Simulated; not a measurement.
Single-point calculation, with input and output: Ni (part 1 of 2)

The run: single-point calculation of Ni (slab, 5 atoms in the cell). Method and program: DFT, r2SCAN, PAW with the program's default frozen-core files, scalar-relativistic, spin-polarised.

It belongs to a series of runs on one base structure; here: PAW files. Figures and captions count atoms from 1; the log counts them from 0 in places.

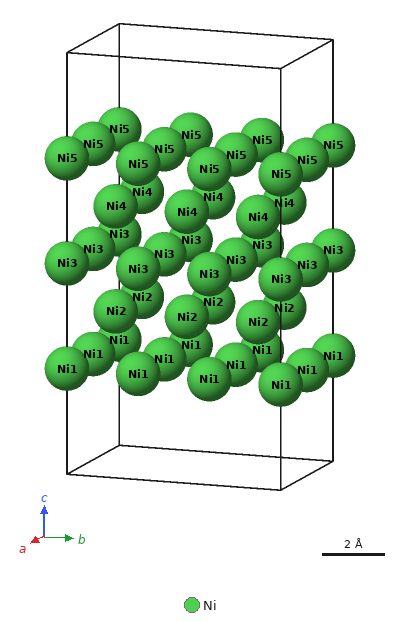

*The structure (spheres-only view of the 2 × 3 repeat of the cell, with the vacuum cut short, seen slightly off an axis; atoms are numbered from 1 in the order of the input).*

### The input
```yaml
crystal:
  lattice:
    - [2.4596280553, 0.0, 0.0]
    - [0.0, 2.4596280553, 0.0]
    - [0.0, 0.0, 22.9569]
  atoms:
    - { symbol: Ni, position: [0.0, 0.0, 0.3484795704], spin: 1.0 }
    - { symbol: Ni, position: [0.5, 0.5, 0.424239785], spin: 1.0 }
    - { symbol: Ni, position: [0.0, 0.0, 0.5], spin: 1.0 }
    - { symbol: Ni, position: [0.5, 0.5, 0.575760215], spin: 1.0 }
    - { symbol: Ni, position: [0.0, 0.0, 0.6515204296], spin: 1.0 }
magnetization:
  spin_polarized: true
kpoints:
  mp_grid: { grid: [13, 13, 1] }
scf:
  occupations: { method: fermi_dirac, width: 0.08 }
hamiltonian:
  xc: r2scan
  pseudopotentials: { kind: paw }
output:
  forces: true
  stress: true
  eigenvalues: true
  populations: true
efield:
  axis: 3
  amplitude: 0
  dipole_correction: true
```

Machine: 3 threads of Intel Xeon (Sapphire Rapids), 64 GiB of memory available, shared host.

Launch command:
```bash
dft run input.yaml --threads 3 --pin off --max-ram 9216MiB --backend cpu --events-out ev --progress --plain --runs-dir out
```

### The program's output
```
Engine: dft, x86_64-unknown-linux-gnu
Pseudopotentials: kind: paw
Pseudopotential: Ni, paw, valence charge 18, recommended cutoff 500 eV (meta_gga), Ni.paw
Functional definition: r2SCAN
  parameter k0 = 0.174
  parameter k1 = 0.065
  parameter a1 = 4.9479
  exchange = r2scan_x(k0 = k0, k1 = k1, a1 = a1)
  correlation = r2scan_c
Crystal: 5 atoms, lattice volume = 138.884 Å³
Basis set: ecut = 500 eV, 3559 PW (Γ), exchange–correlation on 72×72×720 points (64 copies of the dense FFT grid, shifted against one another)
Bands: 57, of which v1, the nominal top of the filled ones, is band 45 counted from 1 (44 counted from 0)
Symmetry: 8 space group operations
k-points: 28 of 169
Non-local potential: Ni, projectors of the file, l = 0: 3, l = 1: 2, l = 2: 3, l = 3: 1
PAW form: soft (Blöchl's): semilocal exchange-correlation on the pseudo side does not see the compensation charge
PAW frozen core: Ni, regenerated for the run's functional (the file was generated under x = pbe(κ = 0.804, μ = 0.2195149727645171), c = pbe(β = 0.06672455060314922))
PAW one-centre angular grid: Ni, 590 points (default); XC on 160 Gauss nodes
Initial density: superposition of atomic densities (neutral atoms: chi_scale 0, normalization atom)
Starting moments: Σ|m| = 5 μB on 5 of 5 sites
Initial wavefunctions: pseudopotential atomic-orbital guess
Functional: x = r2scan, c = r2scan; τ floored in thin density (d = 2e-4 eV/Å³)
SCF iter   1: F=—  HF=-29219.113044 eV  |F-HF|=—  |Δ(HF+E_count)|=         —  Δρ=2.59e-2 (↑1.64e-2 ↓2.59e-2)  dr2=4.36e0  dr2_τ=2.97e-2  dr2_m=3.09e-1  M=4.820 μB ∫|m|=5.176 μB  β_m=1.00  ethr=3.10e-3  p=0.000 e·Å  D=1.96e-13 V/Å  ΔV_dip=-0.00 eV  dr2_dipole=4.39e-9  V_vac-E_F(+/−)=7.41/7.41 eV  ⟨swp⟩=10.1  Hψ=16100  notcnv=0  defer=42
Mixer restart at iter 1: flushing history
efield: sawtooth ramp at fractional position 0.9500 (placed from the atoms, in the widest stretch of the axis that holds none; the zero of the levels goes with the place), width 0.1000; the density the first Hamiltonian is built on has a dipole p = 0.000 e·Å; the dipole correction subtracts the counter field D = 1.96e-13 V/Å, which shifts the + side's vacuum level by -0.00 eV against the − side's; the planar-averaged density in the ramp window peaks in size at 3.9e-6 e/Å³
preconditioner: auto → LDOS  [metal: Δε(μ)=0.018 eV  Ē_g=8.253 eV  σ=0.080 eV  W_gap=0.06  n_scr=18 (ndim 8)  ℏωp=22.3 eV  f_vac=0.558  D(μ)=8.28/eV (n_scr^D=84)]
spin=Collinear: LDOS preconditioning applied to the charge; magnetization (m = ρ↑ − ρ↓) channel mixes plain (no charge-response kernel on spin).
SCF iter   2: F=—  HF=-29220.182042 eV  |F-HF|=—  |Δ(HF+E_count)|=    1.07e0  Δρ=1.47e-2 (↑1.27e-2 ↓1.47e-2)  dr2=9.88e-1  dr2_τ=5.28e-3  dr2_m=7.25e-3  M=4.527 μB ∫|m|=5.186 μB  β_m=1.00  ethr=3.10e-3  p=0.000 e·Å  D=1.88e-6 V/Å  ΔV_dip=-0.00 eV  dr2_dipole=1.01e-9  V_vac-E_F(+/−)=6.51/6.51 eV  ⟨swp⟩=3.4  Hψ=6019  notcnv=0  defer=173  κ⁻¹=1.0e0(r=1)
SCF iter   3: F=—  HF=-29222.113141 eV  |F-HF|=—  |Δ(HF+E_count)|=    1.93e0  Δρ=7.89e-3 (↑7.06e-3 ↓7.89e-3)  dr2=3.21e-1  dr2_τ=1.87e-3  dr2_m=2.35e-3  M=4.416 μB ∫|m|=5.232 μB  β_m=1.00  ethr=1.10e-3  p=0.000 e·Å  D=1.30e-5 V/Å  ΔV_dip=-0.00 eV  dr2_dipole=1.60e-9  V_vac-E_F(+/−)=6.06/6.06 eV  ⟨swp⟩=3.2  Hψ=5132  notcnv=0  defer=179  κ⁻¹=6.5e-2(r=2)
SCF iter   4: F=—  HF=-29223.922178 eV  |F-HF|=—  |Δ(HF+E_count)|=    1.81e0  Δρ=7.70e-3 (↑3.17e-3 ↓7.70e-3)  dr2=9.14e-2  dr2_τ=3.58e-4  dr2_m=1.05e-2  M=4.185 μB ∫|m|=5.151 μB  β_m=1.00  ethr=3.56e-4  p=0.000 e·Å  D=1.67e-5 V/Å  ΔV_dip=-0.00 eV  dr2_dipole=6.21e-10  V_vac-E_F(+/−)=5.43/5.43 eV  ⟨swp⟩=4.0  Hψ=7124  notcnv=0  defer=177  κ⁻¹=2.6e-3(r=3)
SCF iter   5: F=—  HF=-29224.381245 eV  |F-HF|=—  |Δ(HF+E_count)|=         —  Δρ=6.85e-3 (↑2.26e-3 ↓6.85e-3)  dr2=4.57e-2  dr2_τ=2.02e-4  dr2_m=1.82e-2  M=3.962 μB ∫|m|=4.907 μB  β_m=1.00  ethr=1.02e-4  p=0.000 e·Å  D=1.59e-5 V/Å  ΔV_dip=-0.00 eV  dr2_dipole=8.99e-9  V_vac-E_F(+/−)=5.28/5.28 eV  ⟨swp⟩=2.5  Hψ=5850  notcnv=0  defer=179  κ⁻¹=2.6e-3(r=3)
SCF iter   6: F=—  HF=-29224.467842 eV  |F-HF|=—  |Δ(HF+E_count)|=   8.66e-2  Δρ=3.73e-3 (↑1.60e-3 ↓3.73e-3)  dr2=2.44e-2  dr2_τ=8.02e-5  dr2_m=2.67e-3  M=3.902 μB ∫|m|=4.848 μB  β_m=1.00  ethr=5.08e-5  p=0.000 e·Å  D=1.29e-5 V/Å  ΔV_dip=-0.00 eV  dr2_dipole=3.34e-9  V_vac-E_F(+/−)=5.18/5.18 eV  ⟨swp⟩=2.5  Hψ=5324  notcnv=0  defer=174  κ⁻¹=2.0e-3(r=4)
SCF iter   7: F=—  HF=-29224.516780 eV  |F-HF|=—  |Δ(HF+E_count)|=   4.89e-2  Δρ=1.86e-3 (↑1.05e-3 ↓1.86e-3)  dr2=8.18e-3  dr2_τ=3.42e-5  dr2_m=6.86e-4  M=3.832 μB ∫|m|=4.764 μB  β_m=1.00  ethr=2.71e-5  p=0.000 e·Å  D=8.51e-6 V/Å  ΔV_dip=-0.00 eV  dr2_dipole=1.47e-9  V_vac-E_F(+/−)=5.06/5.06 eV  ⟨swp⟩=2.2  Hψ=5378  notcnv=0  defer=176  κ⁻¹=3.6e-4(r=5)
SCF iter   8: F=—  HF=-29224.526410 eV  |F-HF|=—  |Δ(HF+E_count)|=   9.63e-3  Δρ=1.35e-3 (↑9.11e-4 ↓1.35e-3)  dr2=4.02e-3  dr2_τ=2.13e-5  dr2_m=4.11e-4  M=3.800 μB ∫|m|=4.721 μB  β_m=1.00  ethr=9.09e-6  p=0.000 e·Å  D=6.20e-6 V/Å  ΔV_dip=-0.00 eV  dr2_dipole=3.89e-10  V_vac-E_F(+/−)=5.00/5.00 eV  ⟨swp⟩=2.1  Hψ=4813  notcnv=0  defer=176  κ⁻¹=5.0e-5(r=6)
SCF iter   9: F=—  HF=-29224.544922 eV  |F-HF|=—  |Δ(HF+E_count)|=   1.85e-2  Δρ=5.14e-4 (↑3.09e-4 ↓5.14e-4)  dr2=5.09e-4  dr2_τ=2.58e-6  dr2_m=3.96e-5  M=3.797 μB ∫|m|=4.683 μB  β_m=1.00  ethr=4.47e-6  p=0.000 e·Å  D=3.12e-6 V/Å  ΔV_dip=-0.00 eV  dr2_dipole=6.41e-10  V_vac-E_F(+/−)=5.01/5.01 eV  ⟨swp⟩=2.2  Hψ=6181  notcnv=0  defer=176  κ⁻¹=7.7e-6(r=7)
SCF iter  10: F=—  HF=-29224.546761 eV  |F-HF|=—  |Δ(HF+E_count)|=   1.84e-3  Δρ=3.79e-4 (↑2.26e-4 ↓3.79e-4)  dr2=9.57e-5  dr2_τ=1.41e-6  dr2_m=9.92e-6  M=3.784 μB ∫|m|=4.666 μB  β_m=1.00  ethr=5.66e-7  p=0.000 e·Å  D=1.27e-6 V/Å  ΔV_dip=-0.00 eV  dr2_dipole=1.31e-12  V_vac-E_F(+/−)=4.98/4.98 eV  ⟨swp⟩=2.1  Hψ=6092  notcnv=0  defer=174  κ⁻¹=7.2e-6(r=8)
SCF iter  11: F=—  HF=-29224.547174 eV  |F-HF|=—  |Δ(HF+E_count)|=   4.13e-4  Δρ=3.06e-4 (↑1.88e-4 ↓3.06e-4)  dr2=5.00e-5  dr2_τ=8.36e-7  dr2_m=7.08e-6  M=3.783 μB ∫|m|=4.665 μB  β_m=1.00  ethr=1.06e-7  p=0.000 e·Å  D=9.22e-7 V/Å  ΔV_dip=-0.00 eV  dr2_dipole=2.29e-11  V_vac-E_F(+/−)=4.98/4.98 eV  ⟨swp⟩=2.1  Hψ=5974  notcnv=0  defer=174  κ⁻¹=2.2e-5(r=8)
SCF iter  12: F=—  HF=-29224.547533 eV  |F-HF|=—  |Δ(HF+E_count)|=   3.59e-4  Δρ=2.23e-4 (↑1.43e-4 ↓2.23e-4)  dr2=3.17e-5  dr2_τ=4.02e-7  dr2_m=2.79e-6  M=3.778 μB ∫|m|=4.660 μB  β_m=1.00  ethr=5.56e-8  p=0.000 e·Å  D=7.15e-8 V/Å  ΔV_dip=-0.00 eV  dr2_dipole=6.59e-12  V_vac-E_F(+/−)=4.97/4.97 eV  ⟨swp⟩=2.3  Hψ=6007  notcnv=0  defer=174  κ⁻¹=1.2e-5(r=8)
SCF iter  13: F=—  HF=-29224.547628 eV  |F-HF|=—  |Δ(HF+E_count)|=   9.54e-5  Δρ=1.59e-4 (↑8.72e-5 ↓1.59e-4)  dr2=3.09e-5  dr2_τ=1.74e-7  dr2_m=2.35e-6  M=3.778 μB ∫|m|=4.660 μB  β_m=1.00  ethr=3.52e-8  p=-0.000 e·Å  D=-2.15e-7 V/Å  ΔV_dip=0.00 eV  dr2_dipole=2.18e-12  V_vac-E_F(+/−)=4.98/4.98 eV  ⟨swp⟩=3.0  Hψ=7498  notcnv=0  defer=175  κ⁻¹=1.5e-4(r=8)
SCF iter  14: F=—  HF=-29224.547675 eV  |F-HF|=—  |Δ(HF+E_count)|=   4.72e-5  Δρ=9.67e-5 (↑6.70e-5 ↓9.67e-5)  dr2=1.39e-5  dr2_τ=1.00e-7  dr2_m=4.54e-7  M=3.776 μB ∫|m|=4.658 μB  β_m=1.00  ethr=3.43e-8  p=-0.000 e·Å  D=-3.47e-7 V/Å  ΔV_dip=0.00 eV  dr2_dipole=7.84e-13  V_vac-E_F(+/−)=4.98/4.98 eV  ⟨swp⟩=2.2  Hψ=5669  notcnv=0  defer=174  κ⁻¹=7.7e-5(r=8)
SCF iter  15: F=—  HF=-29224.547775 eV  |F-HF|=—  |Δ(HF+E_count)|=   9.99e-5  Δρ=3.92e-5 (↑3.32e-5 ↓3.92e-5)  dr2=3.19e-6  dr2_τ=1.93e-8  dr2_m=6.28e-8  M=3.774 μB ∫|m|=4.657 μB  β_m=1.00  ethr=1.55e-8  p=-0.000 e·Å  D=-2.44e-7 V/Å  ΔV_dip=0.00 eV  dr2_dipole=1.23e-14  V_vac-E_F(+/−)=4.98/4.98 eV  ⟨swp⟩=2.4  Hψ=5704  notcnv=0  defer=174  κ⁻¹=7.2e-5(r=8)
SCF iter  16: F=—  HF=-29224.547797 eV  |F-HF|=—  |Δ(HF+E_count)|=   2.14e-5  Δρ=2.16e-5 (↑1.36e-5 ↓2.16e-5)  dr2=4.16e-7  dr2_τ=4.11e-9  dr2_m=3.41e-8  M=3.774 μB ∫|m|=4.657 μB  β_m=1.00  ethr=3.54e-9  p=-0.000 e·Å  D=-9.09e-8 V/Å  ΔV_dip=0.00 eV  dr2_dipole=8.93e-14  V_vac-E_F(+/−)=4.98/4.98 eV  ⟨swp⟩=2.6  Hψ=6230  notcnv=0  defer=174  κ⁻¹=3.2e-5(r=8)
SCF iter  17: F=—  HF=-29224.547798 eV  |F-HF|=—  |Δ(HF+E_count)|=   1.42e-6  Δρ=1.44e-5 (↑9.83e-6 ↓1.44e-5)  dr2=1.29e-7  dr2_τ=2.34e-9  dr2_m=1.21e-8  M=3.773 μB ∫|m|=4.657 μB  β_m=1.00  ethr=4.62e-10  p=-0.000 e·Å  D=-2.72e-8 V/Å  ΔV_dip=0.00 eV  dr2_dipole=1.83e-15  V_vac-E_F(+/−)=4.98/4.98 eV  ⟨swp⟩=2.9  Hψ=6406  notcnv=0  defer=174  κ⁻¹=4.4e-5(r=8)
SCF iter  18: F=—  HF=-29224.547799 eV  |F-HF|=—  |Δ(HF+E_count)|=   7.85e-7  Δρ=1.07e-5 (↑6.85e-6 ↓1.07e-5)  dr2=8.96e-8  dr2_τ=1.05e-9  dr2_m=1.50e-8  M=3.773 μB ∫|m|=4.657 μB  β_m=1.00  ethr=1.44e-10  p=0.000 e·Å  D=7.21e-9 V/Å  ΔV_dip=-0.00 eV  dr2_dipole=8.23e-14  V_vac-E_F(+/−)=4.98/4.98 eV  ⟨swp⟩=2.4  Hψ=5824  notcnv=0  defer=174  κ⁻¹=1.2e-4(r=8)
SCF iter  19: F=—  HF=-29224.547799 eV  |F-HF|=—  |Δ(HF+E_count)|=   4.44e-7  Δρ=7.23e-6 (↑4.18e-6 ↓7.23e-6)  dr2=5.10e-8  dr2_τ=4.15e-10  dr2_m=8.25e-9  M=3.773 μB ∫|m|=4.657 μB  β_m=1.00  ethr=9.96e-11  p=0.000 e·Å  D=1.02e-8 V/Å  ΔV_dip=-0.00 eV  dr2_dipole=7.52e-15  V_vac-E_F(+/−)=4.98/4.98 eV  ⟨swp⟩=2.5  Hψ=5866  notcnv=0  defer=174  κ⁻¹=1.2e-4(r=8)
SCF iter  20: F=—  HF=-29224.547800 eV  |F-HF|=—  |Δ(HF+E_count)|=   2.42e-7  Δρ=2.64e-6 (↑1.47e-6 ↓2.64e-6)  dr2=6.71e-9  dr2_τ=1.34e-10  dr2_m=1.38e-9  M=3.773 μB ∫|m|=4.657 μB  β_m=1.00  ethr=5.66e-11  p=0.000 e·Å  D=1.63e-8 V/Å  ΔV_dip=-0.00 eV  dr2_dipole=2.65e-14  V_vac-E_F(+/−)=4.98/4.98 eV  ⟨swp⟩=3.1  Hψ=6689  notcnv=0  defer=174  κ⁻¹=9.9e-6(r=8)
SCF iter  21: F=—  HF=-29224.547800 eV  |F-HF|=—  |Δ(HF+E_count)|=   5.43e-8  Δρ=1.39e-6 (↑9.91e-7 ↓1.39e-6)  dr2=1.72e-9  dr2_τ=4.61e-11  dr2_m=4.64e-10  M=3.773 μB ∫|m|=4.656 μB  β_m=1.00  ethr=7.45e-12  p=0.000 e·Å  D=5.73e-9 V/Å  ΔV_dip=-0.00 eV  dr2_dipole=5.72e-15  V_vac-E_F(+/−)=4.98/4.98 eV  ⟨swp⟩=3.0  Hψ=6508  notcnv=0  defer=174  κ⁻¹=2.6e-5(r=8)
SCF iter  22: F=-29224.547800 eV  HF=-29224.547800 eV  |F-HF|=3.15e-8  |Δ(HF+E_count)|=   3.32e-8  Δρ=3.58e-6 (↑4.71e-7 ↓3.58e-6)  dr2=3.78e-8  dr2_τ=5.61e-11  dr2_m=3.46e-9  M=3.773 μB ∫|m|=4.656 μB  ethr=1.92e-12  p=0.000 e·Å  D=2.63e-9 V/Å  ΔV_dip=-0.00 eV  dr2_dipole=1.14e-16  V_vac-E_F(+/−)=4.98/4.98 eV  ⟨swp⟩=12.2  Hψ=17024  notcnv=0
SCF 1 converged in 22 iterations: F = -29224.547800 eV  dr2 = 3.78e-8
  greatest PAW one-centre occupation: 1.002 electrons in one spin orbital (limit 2), on the Ni atom at site 4 (counted from 0), in its partial waves of l = 1
```

Cost: the run behind this (5 atoms in its input) took 69 s on 3 threads of Intel Xeon Platinum 8488C (Sapphire Rapids). The machine was shared, and the program was a development build.
